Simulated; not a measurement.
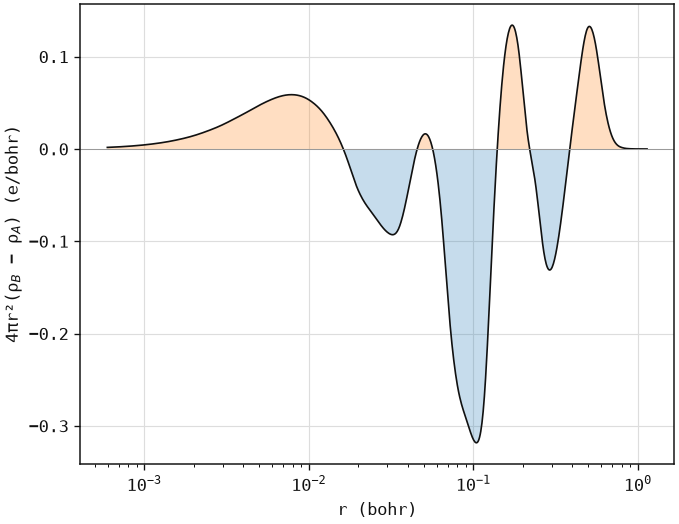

The Po⁴⁷⁺ ion in [Kr] 4d1 (high spin) was computed by two methods: HCTH/407; SCAN. Both runs are non-relativistic, spin-polarised and spherical. Computed with the in-house radial solver.

The plot shows the radial density of run B less that of run A; on the logarithmic r axis, areas aren't charges.

A is HCTH/407 and B is SCAN.

### Where does the charge move between the methods?

B holds 0.032 electrons more than A where the difference is positive (most at r = 0.17 bohr) and as many fewer where it is negative (most at r = 0.10 bohr), out of 37 electrons.

Two timed runs behind this took 0.19 s of wall time each, on one thread (processor not recorded).
